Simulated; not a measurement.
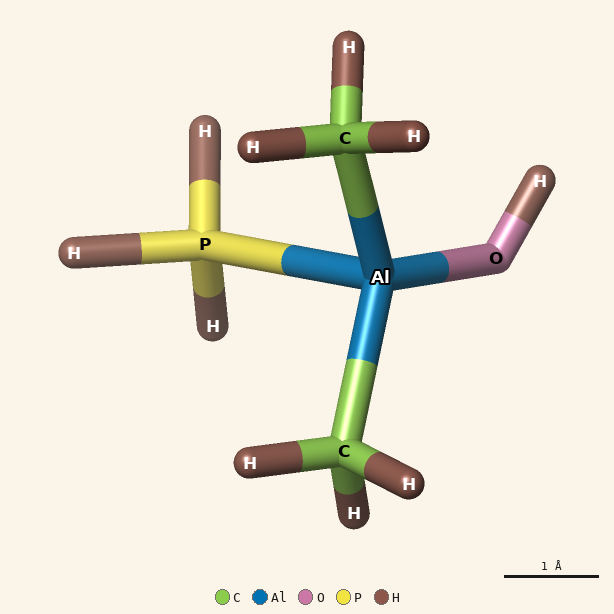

The structure as it stands in the input.

Input:

```yaml
crystal:
  periodic: [false, false, false]
  atoms:
    - {symbol: C, position_ang: [-1.773403, -0.023418, 1.069031]}
    - {symbol: Al, position_ang: [-0.170278, -0.633798, 0.120985]}
    - {symbol: C, position_ang: [1.565198, -0.814906, 1.028021]}
    - {symbol: O, position_ang: [-0.482391, -1.607879, -1.274180]}
    - {symbol: P, position_ang: [0.244537, 1.492489, -1.346579]}
    - {symbol: H, position_ang: [-1.595066, 0.880918, 1.660056]}
    - {symbol: H, position_ang: [-2.121902, -0.792111, 1.767841]}
    - {symbol: H, position_ang: [-2.602983, 0.180714, 0.385458]}
    - {symbol: H, position_ang: [2.404105, -0.923883, 0.333131]}
    - {symbol: H, position_ang: [1.573774, -1.699091, 1.675589]}
    - {symbol: H, position_ang: [1.781847, 0.044436, 1.671416]}
    - {symbol: H, position_ang: [0.187472, -2.185950, -1.634252]}
    - {symbol: H, position_ang: [0.510736, 2.803601, -0.892365]}
    - {symbol: H, position_ang: [1.271034, 1.420523, -2.312204]}
    - {symbol: H, position_ang: [-0.814479, 1.807755, -2.222748]}
basis:
  gaussian: {orbitals: def2-SVP}
hamiltonian: {xc: {name: BLYP}}
md: {timestep: 0.5 fs, n_steps: 50, ensemble: nvt_langevin, temperature: 500, initial_velocities: maxwell_boltzmann, friction: 0.01, seed: 266}
```

Command:

```sh
dft run in.yaml --threads 8 --pin off --events-out ev --progress --plain --max-ram 18278MiB
```

What the program printed (its end):

```
mean field -20160.56944426 eV, -740.8872617517 hartree, gradient 2.4e-5 eV, S^2 0.000000; 1 other end points of the search recorded, 0 dependent functions left out
the calculation of the forces begins
reference -20160.56982358 eV, -740.8872756915 hartree; 29, 29 occupied and 99, 99 virtual orbitals, 1439 factors
md step    50: t =    25.00 fs  T =   319.4 K  F+E_penalty+E_count = -20160.56944426 eV  E_kin = 0.619352 eV  (31 SCF iters)
Total energy: -20160.56982358 eV, -740.8872756915 hartree
Atom 0 at    -1.752142     0.110444     1.141540 Å, force     0.663997    -2.157341     0.581100 eV/Å
Atom 1 at    -0.182413    -0.739666     0.206486 Å, force    -0.101499     0.509460    -0.748804 eV/Å
Atom 2 at     1.671502    -0.823740     0.970654 Å, force    -0.834393     1.375221    -1.455103 eV/Å
Atom 3 at    -0.385294    -1.531587    -1.388398 Å, force     0.309380    -0.577870     0.578236 eV/Å
Atom 4 at     0.211194     1.513937    -1.384483 Å, force    -1.343237     0.899052     0.640276 eV/Å
Atom 5 at    -1.462664     0.955324     1.711693 Å, force     1.009159     1.624604     0.869496 eV/Å
Atom 6 at    -2.183701    -0.528663     1.965437 Å, force    -0.181185    -0.029874    -0.677773 eV/Å
Atom 7 at    -2.508912     0.495239     0.491020 Å, force    -1.189925     0.018350    -0.904347 eV/Å
Atom 8 at     2.390646    -0.775459     0.115280 Å, force    -0.023089    -0.027079     0.352688 eV/Å
Atom 9 at     1.823715    -1.714333     1.513600 Å, force     0.482164    -1.721359     1.040699 eV/Å
Atom 10 at     1.828419     0.028292     1.646613 Å, force     0.205097     0.262807     0.186761 eV/Å
Atom 11 at     0.216775    -2.289421    -1.600396 Å, force    -0.499495     0.599521     0.147621 eV/Å
Atom 12 at     0.562318     2.842442    -0.870868 Å, force     0.390623    -0.526418    -0.410388 eV/Å
Atom 13 at     1.145718     1.227827    -2.369395 Å, force     0.944545     0.221386    -0.561920 eV/Å
Atom 14 at    -0.757168     2.096458    -2.312365 Å, force     0.167858    -0.470459     0.361458 eV/Å
Dipole moment:     0.284143     0.256666    -0.166468 e Å
```

The calculation finished and met its thresholds.

The run behind this (15 atoms in its input) needed 38 s on 8 threads of AMD EPYC 7B13. The host was shared, so the time is rough. The program was a development build.
